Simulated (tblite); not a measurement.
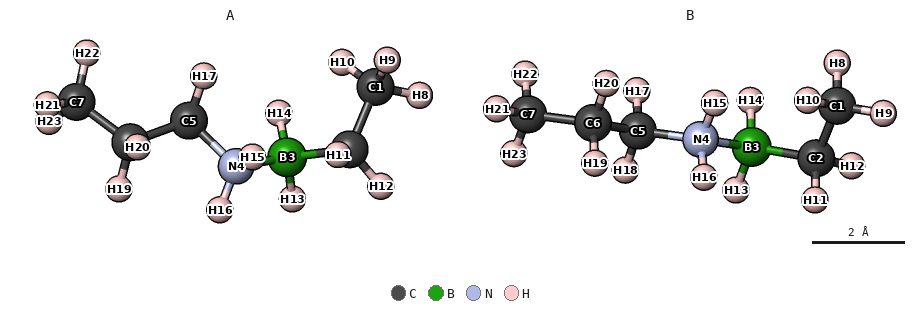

Two geometries of C$_{5}$H$_{16}$BN, drawn at one scale. One is the start of a relaxation, the other its converged end. The picture is a ball-and-stick view, seen at a tilt.

Method: GFN2-xTB geometry optimisation, gas phase in tblite 0.8.0. 

Which geometry has the lower energy?

Answer. Structure B is the relaxed one. The atom that moves furthest after the best rigid fit is H10 (2.38 Å). By element the largest moves are H 2.38 Å, C 0.87 Å, N 0.62 Å, B 0.44 Å. Among the contacts that change: B3–N4 1.516 → 1.645 Å, C7–H21 1.131 → 1.087 Å, N4–H15 1.059 → 1.016 Å, C1–H9 1.118 → 1.090 Å. Bond angles that change, for instance: B3–N4–C5 105.7° → 115.6°, C1–C2–B3 107.7° → 115.1°, N4–B3–H13 112.7° → 105.8°. Groups turn about C2–B3 by about 60°, C1–C2 by about 60°, B3–N4 by about 55°. Over 272 geometry steps the energy falls by 121.8 kJ/mol.

The GFN2-xTB geometry optimisation behind this (23 atoms in its input) took 1.7 s (wall time) on one thread of Intel Xeon Platinum 8488C, with a peak memory of 0.18 GiB. The host was shared, so the time is rough.
